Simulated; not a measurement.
```sh
dft run in.yaml --threads 2 --pin off --events-out ev --progress --plain --max-ram 4352MiB
```

```yaml
crystal:
  periodic: [false, false, false]
  atoms:
    - {symbol: C, position_ang: [-0.410621, 0.771703, -0.547484]}
    - {symbol: B, position_ang: [-0.012451, -0.172257, 0.581020]}
    - {symbol: C, position_ang: [0.747632, -1.306411, 1.012694]}
    - {symbol: O, position_ang: [1.245778, -2.190955, 1.590492]}
    - {symbol: H, position_ang: [-0.988952, 0.156467, -1.255631]}
    - {symbol: H, position_ang: [-1.034170, 1.617769, -0.258371]}
    - {symbol: H, position_ang: [0.452785, 1.123681, -1.122719]}
basis:
  gaussian: {orbitals: def2-TZVPP}
hamiltonian: {xc: {name: wB97M-V}}
```

Work out the structure from the coordinates.

The molecule is C2H3BO. Coordination, clear cases only: 1 C tetrahedral; 1 B bent.

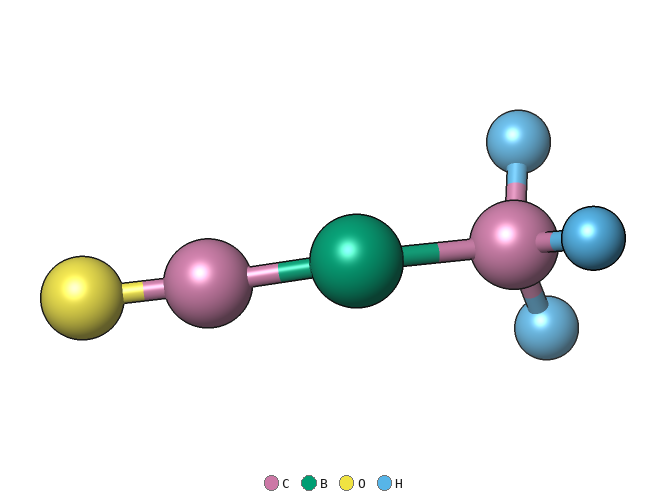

The wB97M-V/def2-TZVPP run behind this (7 atoms in its input) took 16 s of wall time on 2 threads of Arm Neoverse V1. The host was shared, so the time is rough. The program was a development build.
